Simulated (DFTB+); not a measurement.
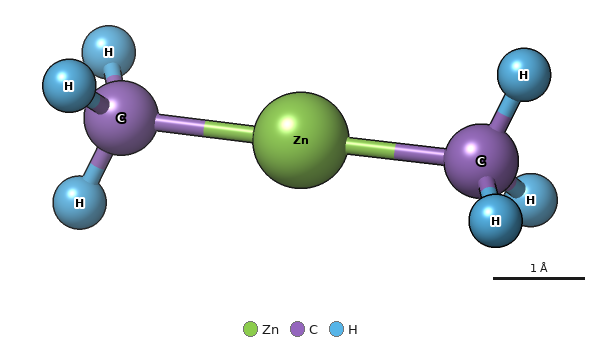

Fig. 1: The input geometry (ball-and-stick view, seen at a tilt). Sticks mark near contacts. Bond lengths as drawn: C–H 1.09 Å and C–Zn 2.04 Å.

**C2H6Zn: polarizability calculation**

The run: polarizability calculation of C2H6Zn, SMILES [CH3][Zn][CH3]. Method and program: DFTB2, R-SCC (DFTB+ 25.1).

The geometry comes from this level: GFN2-xTB.

## Input (dftb_in.hsd)
```
# DFTB2 finite-field polarizability
Geometry = xyzFormat {
  <<< "mol.xyz"
}

Hamiltonian = DFTB {
  SCC = Yes
  SlaterKosterFiles = Type2FileNames {
    Prefix = "slakos/"
    Separator = ""
    Suffix = ".spl"
    LowerCaseTypeName = Yes
  }
  MaxAngularMomentum = {
    Zn = "d"
    C = "p"
    H = "s"
  }
  Charge = 0
  SCCTolerance = 1e-09
  Filling = Fermi {
    Temperature [K] = 300
  }
}

Analysis = {
  Polarisability = {
    Static = Yes
  }
}

Options = {
  WriteResultsTag = Yes
}

InputVersion = 25.1
```

## File mol.xyz
```
9

Zn     0.006750     0.015100     0.000360
C     -0.003000    -0.013930     2.042150
H     -0.434120     0.892480     2.458120
H      0.999920    -0.107410     2.449810
H     -0.583080    -0.848820     2.426050
C      0.004310     0.016700    -2.042180
H     -1.006180     0.016330    -2.441710
H      0.506870    -0.859300    -2.443340
H      0.508540     0.888860    -2.449260
```

Machine: 1 thread of Intel Xeon @ 2.50GHz (Skylake/Cascade Lake), 64 GiB of memory available, shared host.

Launch command:
```bash
dftb+ > dftb.out
```

## Log
```
|  DFTB+ development version (commit: a23bfb2)

Reading input file 'dftb_in.hsd'
Parser version: 14

--------------------------------------------------------------------------------
Reading SK-files:
./slakos/znzn.spl
./slakos/znc.spl
./slakos/znh.spl
./slakos/cc.spl
./slakos/ch.spl
./slakos/hh.spl
Done.

Processed input in HSD format written to 'dftb_pin.hsd'

Starting initialization...
--------------------------------------------------------------------------------
OpenMP threads:              1
Chosen random seed:          159460829
Current stacksize:           unlimited
Mode:                        Static calculation
Self consistent charges:     Yes
SCC-tolerance:                 0.100000E-08
Max. scc iterations:                    100
Shell resolved Hubbard:      No
Spin polarisation:           No
Nr. of up electrons:            13.000000
Nr. of down electrons:          13.000000
Periodic boundaries:         No
Electronic solver:           Relatively robust
Mixer:                       Broyden mixer
Mixing parameter:                  0.200000
Nr. of chrg. vec. in memory:            100
Max. SCC-cycles:                        100
Electronic temperature:              0.950045E-03 H      0.258520E-01 eV
Initial charges:             Set automatically (system chrg:   0.000E+00)
Included shells:            Zn:  s, p, d
                             C:  s, p
                             H:  s
Extra options:
                             Mulliken analysis

--------------------------------------------------------------------------------

***  Geometry step: 0

 iSCC Total electronic   Diff electronic      SCC error
    1   -0.10033046E+02    0.00000000E+00    0.63800691E+00
    2   -0.10038745E+02   -0.10033046E+02    0.42948465E+00
    3   -0.10043733E+02   -0.56982578E-02    0.26485241E-01
    4   -0.10043750E+02   -0.49884700E-02    0.81478936E-02
    5   -0.10043751E+02   -0.16756096E-04    0.12763807E-03
    6   -0.10043751E+02   -0.12227552E-05    0.10989798E-04
    7   -0.10043751E+02   -0.34780356E-09    0.86975981E-06
    8   -0.10043751E+02   -0.11720402E-10    0.10633716E-06
    9   -0.10043751E+02   -0.14210855E-13    0.20006363E-08
   10   -0.10043751E+02   -0.17763568E-14    0.69041772E-10

Total Energy:                      -10.0083695738 H         -272.3416 eV
Extrapolated to 0K:                -10.0083695738 H         -272.3416 eV
Total Mermin free energy:          -10.0083695738 H         -272.3416 eV
Force related energy:              -10.0083695738 H         -272.3416 eV

 Perturbation calculation with respect to applied electric field

 Non-metallic system
 Polarisabilty for field along x
 Static response calculation
 SCC Iter  Error
 1         0.385719163420E+01
 2         0.154180354579E+01
 3         0.110988235888E+01
 4         0.181401938254E-01
 5         0.721866089946E-02
 6         0.883300886177E-03
 7         0.142867165585E-04
 8         0.100073672817E-04
 9         0.400664553757E-06
 Polarisabilty for field along y
 Static response calculation
 SCC Iter  Error
 1         0.345184870926E+01
 2         0.138980705653E+01
 3         0.998587854486E+00
 4         0.690123982170E-01
 5         0.595559725601E-02
 6         0.206846260462E-02
 7         0.342382188513E-04
 8         0.236330263027E-04
 9         0.609200952713E-06
 Polarisabilty for field along z
 Static response calculation
 SCC Iter  Error
 1         0.112172901555E+02
 2         0.222207987460E+02
 3         0.115958960317E+02
 4         0.271181796571E+00
 5         0.117858529583E+00
 6         0.477478067130E-03
 7         0.335527070046E-03
 8         0.983038205695E-05

 Electric field polarisability (a.u.)

 Static polarisability:
  0.157533744700E+02  0.912825441974E-03 -0.102230326792E+00
  0.912842911721E-03  0.157555974812E+02 -0.428740838464E+00
 -0.102232243709E+00 -0.428742916339E+00  0.725166641328E+02

--------------------------------------------------------------------------------
--------------------------------------------------------------------------------
--------------------------------------------------------------------------------
Missing                                +       0.01 (100.0%)       0.01 (100.0%)
Total                                  =       0.01 (100.0%)       0.01 (100.0%)
--------------------------------------------------------------------------------
```

## File detailed.out
```
Fermi distribution function

Calculation with static geometry

********************************************************************************
 iSCC Total electronic   Diff electronic      SCC error
   10   -0.10043751E+02   -0.17763568E-14    0.69041772E-10
********************************************************************************

 Total charge:    -0.00000000

 Atomic gross charges (e)
 Atom           Charge
    1       0.38608249
    2      -0.40317988
    3       0.07009572
    4       0.07007736
    5       0.06998662
    6      -0.40320179
    7       0.07002538
    8       0.07000294
    9       0.07011115

Nr. of electrons (up):     26.00000000
Atom populations (up)
 Atom       Population
    1      11.61391751
    2       4.40317988
    3       0.92990428
    4       0.92992264
    5       0.93001338
    6       4.40320179
    7       0.92997462
    8       0.92999706
    9       0.92988885

l-shell populations (up)
 Atom Sh.   l       Population
    1   1   0       1.11846574
    1   2   1       0.56193313
    1   3   2       9.93351864
    2   1   0       1.34175334
    2   2   1       3.06142654
    3   1   0       0.92990428
    4   1   0       0.92992264
    5   1   0       0.93001338
    6   1   0       1.34176791
    6   2   1       3.06143388
    7   1   0       0.92997462
    8   1   0       0.92999706
    9   1   0       0.92988885

Orbital populations (up)
 Atom Sh.   l   m       Population  Label
    1   1   0   0       1.11846574  s
    1   2   1  -1       0.04034711  p_y
    1   2   1   0       0.48125468  p_z
    1   2   1   1       0.04033134  p_x
    1   3   2  -2       1.99997939  d_xy
    1   3   2  -1       1.99834244  d_yz
    1   3   2   0       1.93686307  d_z2
    1   3   2   1       1.99835685  d_xz
    1   3   2   2       1.99997689  d_x2-y2
    2   1   0   0       1.34175334  s
    2   2   1  -1       0.98441688  p_y
    2   2   1   0       1.09267936  p_z
    2   2   1   1       0.98433031  p_x
    3   1   0   0       0.92990428  s
    4   1   0   0       0.92992264  s
    5   1   0   0       0.93001338  s
    6   1   0   0       1.34176791  s
    6   2   1  -1       0.98435793  p_y
    6   2   1   0       1.09272911  p_z
    6   2   1   1       0.98434684  p_x
    7   1   0   0       0.92997462  s
    8   1   0   0       0.92999706  s
    9   1   0   0       0.92988885  s

Fermi level:                        -0.1344948321 H           -3.6598 eV
Band energy:                        -9.6655565464 H         -263.0132 eV
TS:                                  0.0000000000 H            0.0000 eV
Band free energy (E-TS):            -9.6655565464 H         -263.0132 eV
Extrapolated E(0K):                 -9.6655565464 H         -263.0132 eV
Input / Output electrons (q):     26.0000000000     26.0000000000

Energy H0:                         -10.0552970536 H         -273.6186 eV
Energy SCC:                          0.0115458943 H            0.3142 eV
Total Electronic energy:           -10.0437511594 H         -273.3044 eV
Repulsive energy:                    0.0353815856 H            0.9628 eV
Total energy:                      -10.0083695738 H         -272.3416 eV
Extrapolated to 0:                 -10.0083695738 H         -272.3416 eV
Total Mermin free energy:          -10.0083695738 H         -272.3416 eV
Force related energy:              -10.0083695738 H         -272.3416 eV

Non-constrained calculation

SCC converged

Dipole moment:    0.00300537    0.00689303    0.00042270 au
Dipole moment:    0.00763888    0.01752035    0.00107440 Debye

Atomic charge derivatives (a.u.), d q / d E_x:
   1  -0.473774420653E-01
   2   0.719382027890E-02
   3   0.117870236942E+01
   4  -0.273261657929E+01
   5   0.158517012254E+01
   6  -0.252578970760E-03
   7   0.275599843580E+01
   8  -0.137110651839E+01
   9  -0.137571162932E+01

Atomic charge derivatives (a.u.), d q / d E_y:
   1  -0.106447847432E+00
   2   0.258703744873E-01
   3  -0.246241816813E+01
   4   0.263825430567E+00
   5   0.228753542913E+01
   6  -0.879169414492E-02
   7  -0.339699272821E-02
   8   0.238595434589E+01
   9  -0.238213087764E+01

Atomic charge derivatives (a.u.), d q / d E_z:
   1  -0.253111260336E-02
   2  -0.225286468610E+01
   3  -0.202228986206E+01
   4  -0.200122814516E+01
   5  -0.194157037050E+01
   6   0.225484880806E+01
   7   0.198171672824E+01
   8   0.198710011719E+01
   9   0.199681852293E+01

 Electric field polarisability (a.u.)

 Static polarisability:
  0.157533744700E+02  0.912825441974E-03 -0.102230326792E+00
  0.912842911721E-03  0.157555974812E+02 -0.428740838464E+00
 -0.102232243709E+00 -0.428742916339E+00  0.725166641328E+02
```

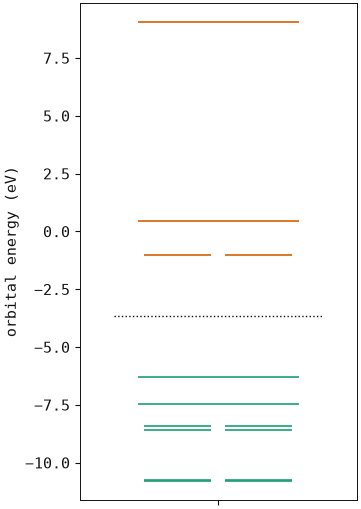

Fig. 2: Orbital energies near the frontier; the dotted line parts filled from empty levels, and levels within 0.02 eV of each other stand side by side. Highest filled −6.29 eV, lowest empty −1.02 eV, 5.27 eV apart.

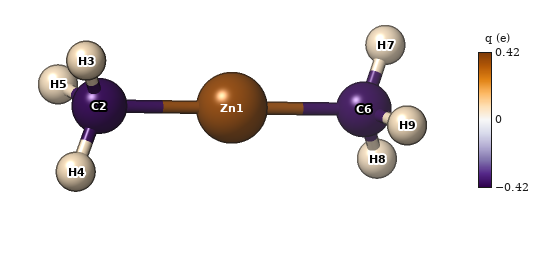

Fig. 3: Mulliken charges, as the colour of each atom (ball-and-stick view, seen at a tilt; atoms are numbered from 1 in the order of the input). By element: Zn +0.39, C −0.40 and H +0.07 e.

## Results in brief

```tsv
quantity	value
outcome	converged
total energy	−10.008370 hartree
basis functions	23
HOMO	−6.29 eV
LUMO	−1.02 eV
dipole moment	0.02 D
peak memory	0.069 GiB
```

Run time: the DFTB+ run behind this (9 atoms in its input) took 0.1 s of wall time on one thread of Intel Xeon Platinum 8259CL (Skylake/Cascade Lake). The machine was shared, so the time is rough.
